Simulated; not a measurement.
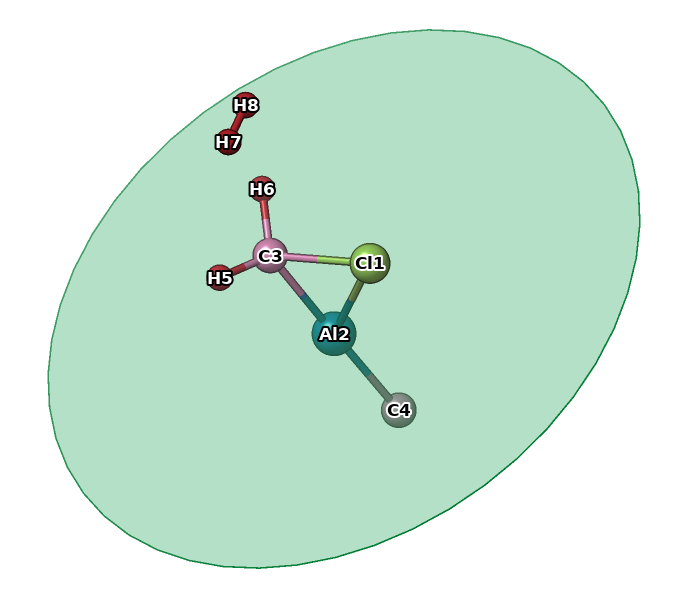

A disc through the centre of mass is drawn in. Depth is shown by fading: the farther an atom, the more it takes the colour of the background. The geometry was computed by an optimisation with PBE0-D4/def2-TZVP. No frequency run is at hand to confirm it as a minimum.

Is the plane of the disc a mirror plane of the structure?

Answer. No. The point group is Cs, with 1 mirror plane, and this plane isn't one of its mirror planes.

Run time: the PBE0-D4/def2-TZVP run behind this (8 atoms in its input) took 94 s on 2 threads of Arm Neoverse V2. The host was shared, so the time is rough. The program was a development build.
